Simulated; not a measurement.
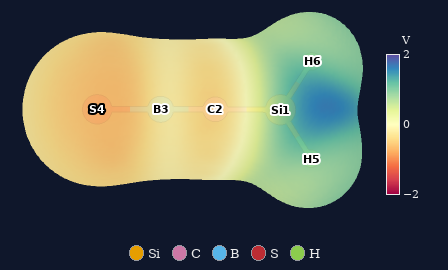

*CH2BSSi (doublet). The molecular electrostatic potential painted on the density surface at 0.002 e/bohr³, seen across its widest extent; red is negative and blue positive.*

Computed with UKS LDA/def2-SVP.

```xyz
6

Si   -0.0076    1.6854   -0.1462
C     0.0625   -0.0080   -0.1908
B     0.1148   -1.4319   -0.2344
S     0.1734   -3.0770   -0.2844
H    -1.0457    2.4620   -0.8983
H     0.9621    2.5093    0.6467
```

Q: Which sites attract a positive test charge, and which a negative one?

A: A positive charge is drawn to the negative regions and a negative charge to the positive ones. The most negative region (about −0.7 V) lies over S4, the most positive (about +1.6 V) over Si1.

Timing: the LDA/def2-SVP relaxation behind this (6 atoms in its input) took 8.1 s on 2 threads of Intel Xeon Platinum 8488C (Sapphire Rapids), with a peak memory of 0.2 GiB. The host was shared, and the program was a development build.
